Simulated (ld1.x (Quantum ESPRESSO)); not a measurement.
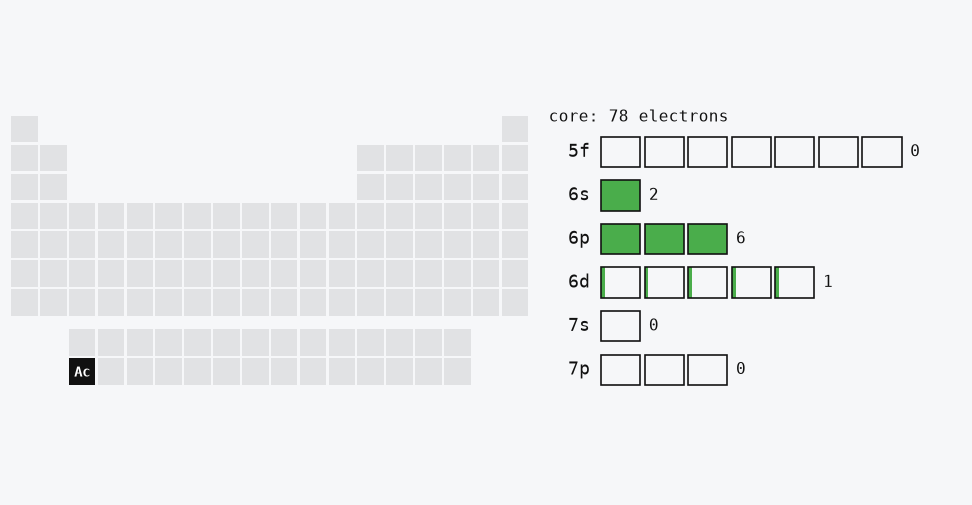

Left, the place of actinium in the periodic table; right, the valence shells of the reference configuration: a box for each of the 2l + 1 orbitals, shaded by the share of the shell that is filled, with the electron count at the right.

**Run report: Ac, pseudopotential generation (part 1 of 2)**

- system: actinium (Ac, Z = 89), core [Xe] 4f14 5d10, reference valence 5f0 6s2 6p6 6d1 7s0 7p0 (an ion of charge +2), valence charge 11.
- method: TM potential, LDA (PZ), fully relativistic, made with ld1.x (Quantum ESPRESSO) 7.5

**Input**
```
 &input
   title='Ac', zed=89., rel=2, dft='PZ', iswitch=3,
   config='[Rn] 5f0 6d1 7s0 7p0', rel_dist='average',
   nld=7, rlderiv=2.55, eminld=-6.0, emaxld=5.0, deld=0.02
 /
 &inputp
   pseudotype=2, tm=.true., lloc=0,
   nlcc=.true.,
   file_pseudopw='Ac.UPF', file_wfcaegen='ae.wfc', file_wfcncgen='nc.wfc', file_beta='beta', file_chi='chi'
 /
4
6P  2  1   6.00   0.00  2.10  2.10  0.0
6D  3  2   1.00   0.00  2.36  2.36  0.0
5F  4  3   0.00   0.00  1.80  1.80  0.0
6S  1  0   2.00   0.00  2.10  2.10  0.0
 &test
   configts(1)='5f0 6s2 6p6 6d1 7s0 7p0'
 /
```

**Input of the test run**
```
 &input
   title='Ac', zed=89., rel=2, dft='PZ', iswitch=2,
   config='[Rn] 5f0 6d1 7s0 7p0', rel_dist='average'
 /
 &test
   file_pseudo='Ac.UPF', nconf=8,
   configts(1)='5f0 6s2 6p6 6d1 7s0 7p0',
   configts(2)='5f0 6s2 6p6 6d1 7s2 7p0',
   configts(3)='5f0 6s2 6p6 6d1 7s1 7p0',
   configts(4)='5f0 6s2 6p6 6d0 7s0 7p0',
   configts(5)='5f0 6s2 6p6 6d0 7s2 7p0',
   configts(6)='5f0 6s2 6p6 6d2 7s0 7p0',
   configts(7)='5f0 6s2 6p6 6d0 7s2 7p1',
   configts(8)='5f0 6s1 6p6 6d1 7s2 7p0'
 /
```

Command:
```bash
ld1.x < Ac.in > Ac.out
```

**The program's output**
```
     Program LD1 v.7.5
     --------------------------- All-electron run ----------------------------

     Ac
     dirac relativistic calculation

     atomic number is 89.00
     dft =PZ   lsd =0 sic =0 latt =0  beta=0.20 tr2=1.0E-14
     Exchange-correlation= PZ
                           (   1   1   0   0   0   0   0)
     mesh =1289 r(mesh) = 100.62127 a.u. xmin = -7.00 dx = 0.01250
     1 Ry =  13.60569312 eV, c = 137.03599908

     n l j   nl                  e(Ry)          e(Ha)          e(eV)
     Spin orbit split results
     1 0 0.5 1S 1( 2.00)     -7851.3999     -3925.7000   -106823.7382
     2 0 0.5 2S 1( 2.00)     -1448.7125      -724.3563    -19710.7383
     2 1 0.5 2P 1( 2.00)     -1395.5672      -697.7836    -18987.6590
     2 1 1.5 2P 1( 4.00)     -1156.8393      -578.4196    -15739.6000
     3 0 0.5 3S 1( 2.00)      -361.8443      -180.9222     -4923.1426
     3 1 0.5 3P 1( 2.00)      -337.7189      -168.8595     -4594.9003
     3 1 1.5 3P 1( 4.00)      -283.2147      -141.6073     -3853.3317
     4 0 0.5 4S 1( 2.00)       -90.5192       -45.2596     -1231.5765
     4 1 0.5 4P 1( 2.00)       -79.7787       -39.8894     -1085.4450
     4 1 1.5 4P 1( 4.00)       -65.7970       -32.8985      -895.2142
     3 2 1.5 3D 1( 4.00)      -244.5102      -122.2551     -3326.7304
     3 2 2.5 3D 1( 6.00)      -233.2631      -116.6315     -3173.7058
     5 0 0.5 5S 1( 2.00)       -20.1625       -10.0812      -274.3246
     5 1 0.5 5P 1( 2.00)       -16.1126        -8.0563      -219.2230
     5 1 1.5 5P 1( 4.00)       -12.9539        -6.4770      -176.2469
     4 2 1.5 4D 1( 4.00)       -48.5437       -24.2719      -660.4711
     4 2 2.5 4D 1( 6.00)       -45.9526       -22.9763      -625.2174
     6 0 0.5 6S 1( 2.00)        -3.9048        -1.9524       -53.1269
     5 2 1.5 5D 1( 4.00)        -7.0621        -3.5310       -96.0846
     5 2 2.5 5D 1( 6.00)        -6.6058        -3.3029       -89.8761
     4 3 2.5 4F 1( 6.00)       -23.3187       -11.6594      -317.2672
     4 3 3.5 4F 1( 8.00)       -22.6660       -11.3330      -308.3868
     6 1 0.5 6P 1( 2.00)        -2.7752        -1.3876       -37.7592
     6 1 1.5 6P 1( 4.00)        -2.2677        -1.1339       -30.8539
     5 3 2.5 5F 1( 0.00)        -0.9199        -0.4600       -12.5165
     5 3 3.5 5F 1( 0.00)        -0.8848        -0.4424       -12.0380
     6 2 1.5 6D 1( 0.40)        -1.0188        -0.5094       -13.8620
     6 2 2.5 6D 1( 0.60)        -0.9784        -0.4892       -13.3119
     7 0 0.5 7S 1( 0.00)        -1.0388        -0.5194       -14.1341
     7 1 0.5 7P 1( 0.00)        -0.7761        -0.3880       -10.5592
     7 1 1.5 7P 1( 0.00)        -0.6895        -0.3448        -9.3815
     Averaged results
     1 0     1S 1( 2.00)     -7851.3999     -3925.7000   -106823.7382
     2 0     2S 1( 2.00)     -1448.7125      -724.3563    -19710.7383
     2 1     2P 1( 6.00)     -1236.4152      -618.2076    -16822.2863
     3 0     3S 1( 2.00)      -361.8443      -180.9222     -4923.1426
     3 1     3P 1( 6.00)      -301.3828      -150.6914     -4100.5213
     4 0     4S 1( 2.00)       -90.5192       -45.2596     -1231.5765
     4 1     4P 1( 6.00)       -70.4576       -35.2288      -958.6245
     3 2     3D 1(10.00)      -237.7619      -118.8810     -3234.9156
     5 0     5S 1( 2.00)       -20.1625       -10.0812      -274.3246
     5 1     5P 1( 6.00)       -14.0068        -7.0034      -190.5723
     4 2     4D 1(10.00)       -46.9891       -23.4945      -639.3189
     6 0     6S 1( 2.00)        -3.9048        -1.9524       -53.1269
     5 2     5D 1(10.00)        -6.7883        -3.3941       -92.3595
     4 3     4F 1(14.00)       -22.9457       -11.4729      -312.1927
     6 1     6P 1( 6.00)        -2.4369        -1.2184       -33.1557
     5 3     5F 1( 0.00)        -0.8998        -0.4499       -12.2431
     6 2     6D 1( 1.00)        -0.9946        -0.4973       -13.5319
     7 0     7S 1( 0.00)        -1.0388        -0.5194       -14.1341
     7 1     7P 1( 0.00)        -0.7184        -0.3592        -9.7740

     final scf error:  6.7E-16 reached in  26 iterations

     Etot =  -51544.511021 Ry,  -25772.255511 Ha, -701298.799131 eV

     Ekin =   62152.776178 Ry,   31076.388089 Ha,  845631.599426 eV
     Encl = -132115.682031 Ry,  -66057.841016 Ha,-1797525.426450 eV
     Eh   =   19292.300112 Ry,    9646.150056 Ha,  262485.114965 eV
     Exc  =    -873.905281 Ry,    -436.952640 Ha,  -11890.087071 eV

     normalization and overlap integrals

     s(1S/1S) =  1.000000  <r> =   0.0143  <r2> =    0.0003  r(max) =   0.0086
     s(2S/2S) =  1.000000  <r> =   0.0594  <r2> =    0.0043  r(max) =   0.0510
     s(2P/2P) =  1.000000  <r> =   0.0483  <r2> =    0.0030  r(max) =   0.0373
     s(2P/2P) =  1.000000  <r> =   0.0582  <r2> =    0.0041  r(max) =   0.0456
     s(3S/3S) =  1.000000  <r> =   0.1547  <r2> =    0.0275  r(max) =   0.1439
     s(3P/3P) =  1.000000  <r> =   0.1456  <r2> =    0.0248  r(max) =   0.1335
     s(3P/3P) =  1.000000  <r> =   0.1633  <r2> =    0.0310  r(max) =   0.1513
     s(4S/4S) =  1.000000  <r> =   0.3377  <r2> =    0.1289  r(max) =   0.3203
     s(4P/4P) =  1.000000  <r> =   0.3366  <r2> =    0.1291  r(max) =   0.3163
     s(4P/4P) =  1.000000  <r> =   0.3727  <r2> =    0.1578  r(max) =   0.3495
     s(3D/3D) =  1.000000  <r> =   0.1411  <r2> =    0.0234  r(max) =   0.1164
     s(3D/3D) =  1.000000  <r> =   0.1464  <r2> =    0.0250  r(max) =   0.1208
     s(5S/5S) =  1.000000  <r> =   0.7143  <r2> =    0.5707  r(max) =   0.6780
     s(5P/5P) =  1.000000  <r> =   0.7473  <r2> =    0.6276  r(max) =   0.6951
     s(5P/5P) =  1.000000  <r> =   0.8281  <r2> =    0.7702  r(max) =   0.7683
     s(4D/4D) =  1.000000  <r> =   0.3712  <r2> =    0.1589  r(max) =   0.3409
     s(4D/4D) =  1.000000  <r> =   0.3822  <r2> =    0.1682  r(max) =   0.3495
     s(6S/6S) =  1.000000  <r> =   1.5971  <r2> =    2.8486  r(max) =   1.4533
     s(5D/5D) =  1.000000  <r> =   0.9449  <r2> =    1.0158  r(max) =   0.8491
     s(5D/5D) =  1.000000  <r> =   0.9747  <r2> =    1.0810  r(max) =   0.8705
     s(4F/4F) =  1.000000  <r> =   0.3761  <r2> =    0.1666  r(max) =   0.3009
     s(4F/4F) =  1.000000  <r> =   0.3817  <r2> =    0.1714  r(max) =   0.3046
     s(6P/6P) =  1.000000  <r> =   1.7954  <r2> =    3.6191  r(max) =   1.6062
     s(6P/6P) =  1.000000  <r> =   2.0226  <r2> =    4.5919  r(max) =   1.7974
     s(5F/5F) =  1.000000  <r> =   1.7898  <r2> =    4.0084  r(max) =   1.2354
     s(5F/5F) =  1.000000  <r> =   1.8429  <r2> =    4.2577  r(max) =   1.2666
     s(6D/6D) =  1.000000  <r> =   2.8961  <r2> =    9.5435  r(max) =   2.4568
     s(6D/6D) =  1.000000  <r> =   2.9942  <r2> =   10.1922  r(max) =   2.5507
     s(7S/7S) =  1.000000  <r> =   3.7116  <r2> =   15.3093  r(max) =   3.4003
     s(7P/7P) =  1.000000  <r> =   4.3455  <r2> =   21.0291  r(max) =   4.0003
     s(7P/7P) =  1.000000  <r> =   4.7781  <r2> =   25.4123  r(max) =   4.4210

     ------------------------ End of All-electron run ------------------------

     --------------------- Generating NC pseudopotential ---------------------

      Generating local pot.: lloc=0, matching radius rcloc =   2.1000

      Computing core charge for nlcc:

       r > 1.30 : true rho core
       r < 1.30 : rho core = a sin(br)/r    a=  13.31  b=   2.08

      Integrated core pseudo-charge :  10.66

     Fully relativistic calculation: |psi|^2

     Wfc 6P LC norm =  0.99980662 SC norm =  0.00019293 missing  0.00000045

     Wfc 6P LC norm =  0.99984686 SC norm =  0.00015009 missing  0.00000305

     Wfc 6D LC norm =  0.99992753 SC norm =  0.00007217 missing  0.00000029

     Wfc 6D LC norm =  0.99993222 SC norm =  0.00005875 missing  0.00000903

     Wfc 5F LC norm =  0.99980160 SC norm =  0.00019831 missing  0.00000009

     Wfc 5F LC norm =  0.99981166 SC norm =  0.00018388 missing  0.00000446

      Wfc   6P  rcut= 2.088  Using Troullier-Martins method

      Wfc   6P  rcut= 2.088  Using Troullier-Martins method

      Wfc   6D  rcut= 2.366  Using Troullier-Martins method

      Wfc   6D  rcut= 2.366  Using Troullier-Martins method

      Wfc   5F  rcut= 1.797  Using Troullier-Martins method

      Wfc   5F  rcut= 1.797  Using Troullier-Martins method

     ------------------- End of pseudopotential generation -------------------

     --------------------------- All-electron run ----------------------------

     Ac
     dirac relativistic calculation

     atomic number is 89.00
     dft =PZ   lsd =0 sic =0 latt =0  beta=0.20 tr2=1.0E-14
     Exchange-correlation= PZ
                           (   1   1   0   0   0   0   0)
     mesh =1289 r(mesh) = 100.62127 a.u. xmin = -7.00 dx = 0.01250
     1 Ry =  13.60569312 eV, c = 137.03599908

     n l j   nl                  e(Ry)          e(Ha)          e(eV)
     Spin orbit split results
     1 0 0.5 1S 1( 2.00)     -7851.3999     -3925.7000   -106823.7382
     2 0 0.5 2S 1( 2.00)     -1448.7125      -724.3563    -19710.7383
     2 1 0.5 2P 1( 2.00)     -1395.5672      -697.7836    -18987.6590
     2 1 1.5 2P 1( 4.00)     -1156.8393      -578.4196    -15739.6000
     3 0 0.5 3S 1( 2.00)      -361.8443      -180.9222     -4923.1426
     3 1 0.5 3P 1( 2.00)      -337.7189      -168.8595     -4594.9003
     3 1 1.5 3P 1( 4.00)      -283.2147      -141.6073     -3853.3317
     4 0 0.5 4S 1( 2.00)       -90.5192       -45.2596     -1231.5765
     4 1 0.5 4P 1( 2.00)       -79.7787       -39.8894     -1085.4450
     4 1 1.5 4P 1( 4.00)       -65.7970       -32.8985      -895.2142
     3 2 1.5 3D 1( 4.00)      -244.5102      -122.2551     -3326.7304
     3 2 2.5 3D 1( 6.00)      -233.2631      -116.6315     -3173.7058
     5 0 0.5 5S 1( 2.00)       -20.1625       -10.0812      -274.3246
     5 1 0.5 5P 1( 2.00)       -16.1126        -8.0563      -219.2230
     5 1 1.5 5P 1( 4.00)       -12.9539        -6.4770      -176.2469
     4 2 1.5 4D 1( 4.00)       -48.5437       -24.2719      -660.4711
     4 2 2.5 4D 1( 6.00)       -45.9526       -22.9763      -625.2174
     6 0 0.5 6S 1( 2.00)        -3.9048        -1.9524       -53.1269
     5 2 1.5 5D 1( 4.00)        -7.0621        -3.5310       -96.0846
     5 2 2.5 5D 1( 6.00)        -6.6058        -3.3029       -89.8761
     4 3 2.5 4F 1( 6.00)       -23.3187       -11.6594      -317.2672
     4 3 3.5 4F 1( 8.00)       -22.6660       -11.3330      -308.3868
     6 1 0.5 6P 1( 2.00)        -2.7752        -1.3876       -37.7592
     6 1 1.5 6P 1( 4.00)        -2.2677        -1.1339       -30.8539
     5 3 2.5 5F 1( 0.00)        -0.9199        -0.4600       -12.5165
     5 3 3.5 5F 1( 0.00)        -0.8848        -0.4424       -12.0380
     6 2 1.5 6D 1( 0.40)        -1.0188        -0.5094       -13.8620
     6 2 2.5 6D 1( 0.60)        -0.9784        -0.4892       -13.3119
     7 0 0.5 7S 1( 0.00)        -1.0388        -0.5194       -14.1341
     7 1 0.5 7P 1( 0.00)        -0.7761        -0.3880       -10.5592
     7 1 1.5 7P 1( 0.00)        -0.6895        -0.3448        -9.3815
     Averaged results
     1 0     1S 1( 2.00)     -7851.3999     -3925.7000   -106823.7382
     2 0     2S 1( 2.00)     -1448.7125      -724.3563    -19710.7383
     2 1     2P 1( 6.00)     -1236.4152      -618.2076    -16822.2863
     3 0     3S 1( 2.00)      -361.8443      -180.9222     -4923.1426
     3 1     3P 1( 6.00)      -301.3828      -150.6914     -4100.5213
     4 0     4S 1( 2.00)       -90.5192       -45.2596     -1231.5765
     4 1     4P 1( 6.00)       -70.4576       -35.2288      -958.6245
     3 2     3D 1(10.00)      -237.7619      -118.8810     -3234.9156
     5 0     5S 1( 2.00)       -20.1625       -10.0812      -274.3246
     5 1     5P 1( 6.00)       -14.0068        -7.0034      -190.5723
     4 2     4D 1(10.00)       -46.9891       -23.4945      -639.3189
     6 0     6S 1( 2.00)        -3.9048        -1.9524       -53.1269
     5 2     5D 1(10.00)        -6.7883        -3.3941       -92.3595
     4 3     4F 1(14.00)       -22.9457       -11.4729      -312.1927
     6 1     6P 1( 6.00)        -2.4369        -1.2184       -33.1557
     5 3     5F 1( 0.00)        -0.8998        -0.4499       -12.2431
     6 2     6D 1( 1.00)        -0.9946        -0.4973       -13.5319
     7 0     7S 1( 0.00)        -1.0388        -0.5194       -14.1341
     7 1     7P 1( 0.00)        -0.7184        -0.3592        -9.7740

     final scf error:  6.7E-16 reached in  26 iterations

     Etot =  -51544.511021 Ry,  -25772.255511 Ha, -701298.799131 eV

     Ekin =   62152.776178 Ry,   31076.388089 Ha,  845631.599426 eV
     Encl = -132115.682031 Ry,  -66057.841016 Ha,-1797525.426450 eV
     Eh   =   19292.300112 Ry,    9646.150056 Ha,  262485.114965 eV
     Exc  =    -873.905281 Ry,    -436.952640 Ha,  -11890.087071 eV

     normalization and overlap integrals

     s(1S/1S) =  1.000000  <r> =   0.0143  <r2> =    0.0003  r(max) =   0.0086
     s(2S/2S) =  1.000000  <r> =   0.0594  <r2> =    0.0043  r(max) =   0.0510
     s(2P/2P) =  1.000000  <r> =   0.0483  <r2> =    0.0030  r(max) =   0.0373
     s(2P/2P) =  1.000000  <r> =   0.0582  <r2> =    0.0041  r(max) =   0.0456
     s(3S/3S) =  1.000000  <r> =   0.1547  <r2> =    0.0275  r(max) =   0.1439
     s(3P/3P) =  1.000000  <r> =   0.1456  <r2> =    0.0248  r(max) =   0.1335
     s(3P/3P) =  1.000000  <r> =   0.1633  <r2> =    0.0310  r(max) =   0.1513
     s(4S/4S) =  1.000000  <r> =   0.3377  <r2> =    0.1289  r(max) =   0.3203
     s(4P/4P) =  1.000000  <r> =   0.3366  <r2> =    0.1291  r(max) =   0.3163
     s(4P/4P) =  1.000000  <r> =   0.3727  <r2> =    0.1578  r(max) =   0.3495
     s(3D/3D) =  1.000000  <r> =   0.1411  <r2> =    0.0234  r(max) =   0.1164
     s(3D/3D) =  1.000000  <r> =   0.1464  <r2> =    0.0250  r(max) =   0.1208
     s(5S/5S) =  1.000000  <r> =   0.7143  <r2> =    0.5707  r(max) =   0.6780
     s(5P/5P) =  1.000000  <r> =   0.7473  <r2> =    0.6276  r(max) =   0.6951
     s(5P/5P) =  1.000000  <r> =   0.8281  <r2> =    0.7702  r(max) =   0.7683
     s(4D/4D) =  1.000000  <r> =   0.3712  <r2> =    0.1589  r(max) =   0.3409
     s(4D/4D) =  1.000000  <r> =   0.3822  <r2> =    0.1682  r(max) =   0.3495
     s(6S/6S) =  1.000000  <r> =   1.5971  <r2> =    2.8486  r(max) =   1.4533
     s(5D/5D) =  1.000000  <r> =   0.9449  <r2> =    1.0158  r(max) =   0.8491
     s(5D/5D) =  1.000000  <r> =   0.9747  <r2> =    1.0810  r(max) =   0.8705
     s(4F/4F) =  1.000000  <r> =   0.3761  <r2> =    0.1666  r(max) =   0.3009
     s(4F/4F) =  1.000000  <r> =   0.3817  <r2> =    0.1714  r(max) =   0.3046
     s(6P/6P) =  1.000000  <r> =   1.7954  <r2> =    3.6191  r(max) =   1.6062
     s(6P/6P) =  1.000000  <r> =   2.0226  <r2> =    4.5919  r(max) =   1.7974
     s(5F/5F) =  1.000000  <r> =   1.7898  <r2> =    4.0084  r(max) =   1.2354
     s(5F/5F) =  1.000000  <r> =   1.8429  <r2> =    4.2577  r(max) =   1.2666
     s(6D/6D) =  1.000000  <r> =   2.8961  <r2> =    9.5435  r(max) =   2.4568
     s(6D/6D) =  1.000000  <r> =   2.9942  <r2> =   10.1922  r(max) =   2.5507
     s(7S/7S) =  1.000000  <r> =   3.7116  <r2> =   15.3093  r(max) =   3.4003
     s(7P/7P) =  1.000000  <r> =   4.3455  <r2> =   21.0291  r(max) =   4.0003
     s(7P/7P) =  1.000000  <r> =   4.7781  <r2> =   25.4123  r(max) =   4.4210

     ------------------------ End of All-electron run ------------------------

     Computing logarithmic derivative in   2.53485

       Warning: n=2, l=0 expected 1 nodes, found 0
       Setting wfc to zero for this iteration
       (This warning will only be printed once per wavefunction)

     Computing logarithmic derivative in   2.53485
     Computing the partial wave expansion
       no projector for channel:   0
     R is outside the sphere for l=    1 j= 0.50
     R is outside the sphere for l=    1 j= 1.50
     R is outside the sphere for l=    2 j= 1.50
     R is outside the sphere for l=    2 j= 2.50
     R is outside the sphere for l=    3 j= 2.50
     R is outside the sphere for l=    3 j= 3.50

     ---------------------- Testing the pseudopotential ----------------------

     Ac
     dirac relativistic calculation

     atomic number is 89.00   valence charge is 11.00
     dft =PZ   lsd =0 sic =0 latt =0  beta=0.20 tr2=1.0E-14
     mesh =1289 r(mesh) = 100.62127 xmin = -7.00 dx = 0.01250

     n l  j  nl             e AE (Ry)       e PS (Ry)    De AE-PS (Ry)
     4 3 2.5 5F   1( 0.00)       -0.91995       -0.91991       -0.00004
     4 3 3.5 5F   1( 0.00)       -0.88478       -0.88478        0.00000
     1 0 0.5 6S   1( 2.00)       -3.90476       -3.90476        0.00000
     2 1 0.5 6P   1( 2.00)       -2.77525       -2.77525        0.00000
     2 1 1.5 6P   1( 4.00)       -2.26772       -2.26773        0.00001
     3 2 1.5 6D   1( 0.40)       -1.01884       -1.01883       -0.00001
     3 2 2.5 6D   1( 0.60)       -0.97840       -0.97841        0.00000
     2 0 0.5 7S   1( 0.00)       -1.03884       -0.31165       -0.72719  !
     3 1 0.5 7P   1( 0.00)       -0.77608       -0.78086        0.00477
     3 1 1.5 7P   1( 0.00)       -0.68953       -0.69401        0.00448

     eps = 9.1E-15  iter = 17

     Etot =  -51544.511021 Ry,  -25772.255511 Ha, -701298.799131 eV
     Etotps =   -75.101698 Ry,     -37.550849 Ha,   -1021.810662 eV

     Ekin =      12.747540 Ry,       6.373770 Ha,     173.439124 eV
     Encl =    -101.700650 Ry,     -50.850325 Ha,   -1383.707835 eV
     Ehrt =      36.792605 Ry,      18.396302 Ha,     500.588893 eV
     Ecxc =     -25.608890 Ry,     -12.804445 Ha,    -348.426692 eV
     (Ecc =     -16.321324 Ry,      -8.160662 Ha,    -222.062928 eV)
     Epseu=       2.667696 Ry,       1.333848 Ha,      36.295849 eV

     ---------------------- End of pseudopotential test ----------------------
```

**Output of the test run (extracts)**
```
     ---------------------- Testing the pseudopotential ----------------------

     Ac
     dirac relativistic calculation

     atomic number is 89.00   valence charge is 11.00
     dft =PZ   lsd =0 sic =0 latt =0  beta=0.20 tr2=1.0E-14
     mesh =1289 r(mesh) = 100.62127 xmin = -7.00 dx = 0.01250

     n l  j  nl             e AE (Ry)       e PS (Ry)    De AE-PS (Ry)
     4 3 2.5 5F   1( 0.00)       -0.91995       -0.91991       -0.00004
     4 3 3.5 5F   1( 0.00)       -0.88478       -0.88478        0.00000
     1 0 0.5 6S   1( 2.00)       -3.90476       -3.90476        0.00000
     2 1 0.5 6P   1( 2.00)       -2.77525       -2.77525        0.00000
     2 1 1.5 6P   1( 4.00)       -2.26772       -2.26773        0.00001
     3 2 1.5 6D   1( 0.40)       -1.01884       -1.01883       -0.00001
     3 2 2.5 6D   1( 0.60)       -0.97840       -0.97841        0.00000
     2 0 0.5 7S   1( 0.00)       -1.03884       -0.31165       -0.72719  !
     3 1 0.5 7P   1( 0.00)       -0.77608       -0.78086        0.00477
     3 1 1.5 7P   1( 0.00)       -0.68953       -0.69401        0.00448

     eps = 9.0E-15  iter = 17

     Etot =  -51544.511021 Ry,  -25772.255511 Ha, -701298.799129 eV
     Etotps =   -75.101698 Ry,     -37.550849 Ha,   -1021.810662 eV

     Ekin =      12.747541 Ry,       6.373770 Ha,     173.439124 eV
     Encl =    -101.700650 Ry,     -50.850325 Ha,   -1383.707835 eV
     Ehrt =      36.792605 Ry,      18.396302 Ha,     500.588893 eV
     Ecxc =     -25.608890 Ry,     -12.804445 Ha,    -348.426692 eV
     (Ecc =     -16.321324 Ry,      -8.160662 Ha,    -222.062928 eV)
     Epseu=       2.667696 Ry,       1.333848 Ha,      36.295849 eV

     ---------------------- End of pseudopotential test ----------------------
```

(Continued in part 2.) Outcome of the run: generated; the Bessel test doesn't meet the 6d3/2 level; ld1.x warns of wrong node counts.

Timing: the run behind this took 4.5 s (wall time) on one thread (processor not recorded).
